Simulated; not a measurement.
# C2H3ClSi: the cost of one run

All numbers below are computed with an electronic-structure code (RKS PBE-D4/def2-SVP).

## Step 1: The starting structure

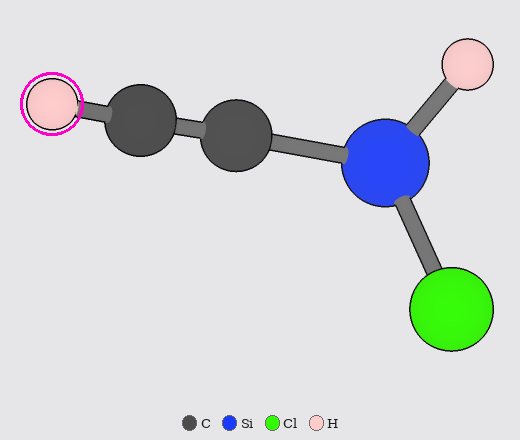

The starting structure, seen from a chosen angle (carbon dark grey, silicon blue, chlorine green, hydrogen pink). Ringed: H5.

Structure file:

```xyz
7

C    -0.4866    0.4683   -1.8781
C    -0.1801    0.2322   -0.7785
Si    0.3436   -0.1991    0.9389
Cl   -0.9537   -1.4010    1.8201
H    -0.8552    0.7503   -2.8942
H     0.5062    1.0263    1.8013
H     1.6871   -0.9450    0.9450
```

## Step 2: Relaxing end A

File input.yaml:

```yaml
crystal:
  periodic: [false, false, false]
  atoms:
    - { symbol: C, position_ang: [-0.4866, 0.4683, -1.8781] }
    - { symbol: C, position_ang: [-0.1801, 0.2322, -0.7785] }
    - { symbol: Si, position_ang: [0.3436, -0.1991, 0.9389] }
    - { symbol: Cl, position_ang: [-0.9537, -1.401, 1.8201] }
    - { symbol: H, position_ang: [-0.8552, 0.7503, -2.8942] }
    - { symbol: H, position_ang: [0.5062, 1.0263, 1.8013] }
    - { symbol: H, position_ang: [1.6871, -0.945, 0.945] }
basis:
  gaussian: { orbitals: def2-SVP }
hamiltonian:
  xc: pbe
  dispersion: d4
relax:
  f_tol: 0.02
  max_steps: 50
```

Run with:

```
dft run input.yaml --threads 1 --pin off --max-ram 2048MiB --backend cpu --events-out ev --progress --plain --runs-dir out
```

**Question.** How long does this run take on 1 thread of Intel Xeon 6975P-C (Granite Rapids), shared host, and how much memory does it need?

About 5.6 s, with a peak of 0.16 GiB.
